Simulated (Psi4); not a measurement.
**SF (Monosulfur monofluoride): UB3LYP/6-31G(d) (Cartesian functions)**

What is the energy change on altering one bond length of SF (Monosulfur monofluoride) at UB3LYP/6-31G* (Cartesian functions)? 

Program for the calculation: Psi4 1.11.

4 further runs of the same task are left out: 2 that didn't finish, 2 set aside as unsound or not needed.

## Step 1: The system as given

SF has 2 atoms, charge 0, and is taken as a doublet. As SMILES, `F[S]`. Geometry: relaxed at PBE0-D4/def2-TZVP.

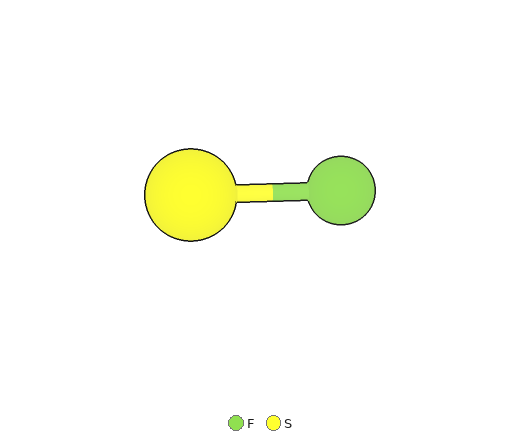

Viewed from a chosen angle; fluorine green, sulfur yellow.

## Step 2: A single-point energy at UB3LYP/6-31G(d) (Cartesian functions)

fs.xyz

```xyz
2
FS
F      0.000000     0.000000     0.016120
S      0.000000     0.000000     1.610410
```

fs.py

```python
import psi4

psi4.set_memory(2200000000)
psi4.set_num_threads(1)
psi4.core.set_output_file('fs.out', False)

with open('fs.xyz') as f:
    atoms = ''.join(f.readlines()[2:])
geom = psi4.geometry('0 2\n' + atoms + 'symmetry c1\nno_reorient\nno_com')

options = {'reference': 'uks', 'puream': False, 'e_convergence': 1e-09, 'd_convergence': 1e-08, 'scf_type': 'pk', 'dft_radial_points': 99, 'dft_spherical_points': 590, 'maxiter': 100}
psi4.set_options(options)

result = psi4.energy('b3lyp/6-31G*', molecule=geom)
print(f'total energy {result:.8f} hartree = {result * 27.211386:.5f} eV')
```

The run is started by

```sh
$ python fs.py
```

fs.out:

```text
=> Loading Basis Set <=

    Name: 6-31G*
    Role: ORBITAL
    Keyword: BASIS

         ---------------------------------------------------------
                                   SCF
                              UKS Reference
                        1 Threads,   2098 MiB Core
         ---------------------------------------------------------

  ==> Geometry <==

    Molecular point group: c1
    Full point group: C_inf_v

    Geometry (in Angstrom), charge = 0, multiplicity = 2:

       Center              X                  Y                   Z               Mass
    ------------   -----------------  -----------------  -----------------  -----------------
         F            0.000000000000     0.000000000000     0.016120000000    18.998403162730
         S            0.000000000000     0.000000000000     1.610410000000    31.972071174400

  Running in c1 symmetry.

  Rotational constants: A = ************  B =      0.20330  C =      0.20330 [cm^-1]
  Rotational constants: A = ************  B =   6094.63434  C =   6094.63434 [MHz]
  Nuclear repulsion =   47.796522801046237

  Charge       = 0
  Multiplicity = 2
  Electrons    = 25
  Nalpha       = 13
  Nbeta        = 12

  ==> Algorithm <==

  SCF Algorithm Type is PK.
  DIIS enabled.
  MOM disabled.
  Fractional occupation disabled.
  Guess Type is SAD.
  Energy threshold   = 1.00e-09
  Density threshold  = 1.00e-08
  Integral threshold = 1.00e-12

  ==> Primary Basis <==

  Basis Set: 6-31G*
    Blend: 6-31G*
    Number of shells: 14
    Number of basis functions: 34
    Number of Cartesian functions: 34
    Spherical Harmonics?: false
    Max angular momentum: 2

  ==> DFT Potential <==

   => LibXC <=

    Version 7.1.2

   => Composite Functional: B3LYP <=

    B3LYP Hyb-GGA Exchange-Correlation Functional

    Deriv               =              1
    GGA                 =           TRUE
    Meta                =          FALSE

    Exchange Hybrid     =           TRUE
    MP2 Hybrid          =          FALSE

   => Exchange Functionals <=

    0.0800   Slater exchange
    0.7200         Becke 88

   => Exact (HF) Exchange <=

    0.2000               HF

   => Correlation Functionals <=

    0.1900   Vosko, Wilk & Nusair (VWN5_RPA)
    0.8100   Lee, Yang & Parr

   => LibXC Density Thresholds  <==

    XC_HYB_GGA_XC_B3LYP:  1.00E-15

   => Molecular Quadrature <=

    Radial Scheme          =       TREUTLER
    Pruning Scheme         =           NONE
    Nuclear Scheme         =       TREUTLER

    Blocking Scheme        =         OCTREE
    BS radius alpha        =              1
    Pruning alpha          =              1
    Radial Points          =             99
    Spherical Points       =            590
    Total Points           =         109865
    Total Blocks           =            892
    Max Points             =            256
    Max Functions          =             34
    Weights Tolerance      =       1.00E-15

  ==> Integral Setup <==

  Using in-core PK algorithm.
   Calculation information:
      Number of atoms:                   2
      Number of AO shells:              14
      Number of primitives:             42
      Number of atomic orbitals:        34
      Number of basis functions:        34

      Integral cutoff                 1.00e-12
      Number of threads:                 1

  Performing in-core PK
  Using 354620 doubles for integral storage.
  We computed 5456 shell quartets total.
  Whereas there are 5565 unique shell quartets.

  ==> DiskJK: Disk-Based J/K Matrices <==

    J tasked:                  Yes
    K tasked:                  Yes
    wK tasked:                  No
    Memory [MiB]:             1473
    Schwarz Cutoff:          1E-12

  Cached 100.0% of DFT collocation blocks in 0.097 [GiB].

  Minimum eigenvalue in the overlap matrix is 9.3639328959E-03.
  Reciprocal condition number of the overlap matrix is 2.1316341076E-03.
    Using symmetric orthogonalization.

  ==> Pre-Iterations <==

  SCF Guess: Superposition of Atomic Densities via on-the-fly atomic UHF (no occupation information).

   -------------------------
    Irrep   Nso     Nmo
   -------------------------
     A         34      34
   -------------------------
    Total      34      34
   -------------------------

  ==> Iterations <==

                        Total Energy        Delta E     RMS |[F,P]|

   @UKS iter SAD:  -497.70132462562322   -4.97701e+02   0.00000e+00
   @UKS iter   1:  -497.93010870323826   -2.28784e-01   6.66121e-03 DIIS/ADIIS
   @UKS iter   2:  -497.92150236860647    8.60633e-03   8.58079e-03 DIIS/ADIIS
   @UKS iter   3:  -497.94587651425303   -2.43741e-02   2.11379e-03 DIIS/ADIIS
   @UKS iter   4:  -497.94806427292610   -2.18776e-03   2.10535e-04 DIIS/ADIIS
   @UKS iter   5:  -497.94809680671261   -3.25338e-05   4.68107e-05 DIIS
   @UKS iter   6:  -497.94809835854363   -1.55183e-06   9.96017e-06 DIIS
   @UKS iter   7:  -497.94809846700269   -1.08459e-07   3.36280e-06 DIIS
   @UKS iter   8:  -497.94809847890946   -1.19068e-08   5.96927e-07 DIIS
   @UKS iter   9:  -497.94809847937103   -4.61569e-10   1.16461e-07 DIIS
   @UKS iter  10:  -497.94809847938239   -1.13687e-11   1.78433e-08 DIIS
   @UKS iter  11:  -497.94809847938319   -7.95808e-13   4.58069e-09 DIIS
  Energy and wave function converged.

  ==> Post-Iterations <==

   Electrons on quadrature grid:
      Nalpha   =   12.9999999780 ; deviation = -2.199e-08
      Nbeta    =   11.9999999849 ; deviation = -1.510e-08
      Ntotal   =   24.9999999629 ; deviation = -3.709e-08

   @Spin Contamination Metric:   2.354992213E-03
   @S^2 Expected:                7.500000000E-01
   @S^2 Observed:                7.523549922E-01
   @S   Expected:                5.000000000E-01
   @S   Observed:                5.000000000E-01

    Orbital Energies [Eh]
    ---------------------

    Alpha Occupied:

       1A    -88.965999     2A    -24.743055     3A     -8.020860
       4A     -5.989163     5A     -5.988117     6A     -5.970893
       7A     -1.239984     8A     -0.724544     9A     -0.498812
      10A     -0.492110    11A     -0.472899    12A     -0.300147
      13A     -0.258735

    Alpha Virtual:

      14A     -0.051370    15A      0.253717    16A      0.318671
      17A      0.342418    18A      0.350125    19A      0.660846
      20A      0.695052    21A      0.706425    22A      0.707736
      23A      0.858563    24A      1.158384    25A      1.232135
      26A      1.244956    27A      1.553235    28A      1.807273
      29A      1.807367    30A      1.933517    31A      1.947396
      32A      2.649358    33A      3.797702    34A      3.930638

    Beta Occupied:

       1A    -88.960831     2A    -24.738093     3A     -8.015799
       4A     -5.985317     5A     -5.972159     6A     -5.967875
       7A     -1.229058     8A     -0.691645     9A     -0.482612
      10A     -0.467847    11A     -0.456233    12A     -0.246280

    Beta Virtual:

      13A     -0.167461    14A     -0.036789    15A      0.265691
      16A      0.347297    17A      0.351134    18A      0.355040
      19A      0.700847    20A      0.708588    21A      0.757518
      22A      0.761522    23A      0.873549    24A      1.163790
      25A      1.247321    26A      1.248338    27A      1.555579
      28A      1.813492    29A      1.813654    30A      1.945211
      31A      1.948611    32A      2.655866    33A      3.803713
      34A      3.946273

    Final Occupation by Irrep:
              A
    DOCC [    12 ]
    SOCC [     1 ]
    NA   [    13 ]
    NB   [    12 ]

  @UKS Final Energy:  -497.94809847938319

   => Energetics <=

    Nuclear Repulsion Energy =             47.7965228010462369
    One-Electron Energy =                -783.8510773302003827
    Two-Electron Energy =                 267.2264200996957015
    DFT Exchange-Correlation Energy =     -29.1199640499247288
    Empirical Dispersion Energy =           0.0000000000000000
    VV10 Nonlocal Energy =                  0.0000000000000000
    Total Energy =                       -497.9480984793831908

  UHF NO Occupations:
  HONO-2 :   11  A 1.9998013
  HONO-1 :   12  A 1.9990835
  HONO-0 :   13  A 1.0000000
  LUNO+0 :   14  A 0.0009165
  LUNO+1 :   15  A 0.0001987
  LUNO+2 :   16  A 0.0000346
  LUNO+3 :   17  A 0.0000207

Computation Completed

Properties will be evaluated at   0.000000,   0.000000,   0.000000 [a0]

Properties computed using the SCF density matrix

 Multipole Moments:

 ------------------------------------------------------------------------------------
     Multipole            Electronic (a.u.)      Nuclear  (a.u.)        Total (a.u.)
 ------------------------------------------------------------------------------------

 L = 1.  Multiply by 2.5417464519 to convert [e a0] to [Debye]
 Dipole X            :         -0.0000000            0.0000000           -0.0000000
 Dipole Y            :          0.0000000            0.0000000            0.0000000
 Dipole Z            :        -48.6586257           48.9659031            0.3072774
 Magnitude           :                                                    0.3072774

 ------------------------------------------------------------------------------------

	total time  =          7 seconds =       0.12 minutes
```

On the terminal:

```text
total energy -497.94809848 hartree = -13549.85792 eV
```

Run time: 11 s. Hardware: 1 thread of Intel Xeon at 2.50GHz (Skylake/Cascade Lake), shared host; peak memory 0.3 GiB.

[end of part 1 of 2]
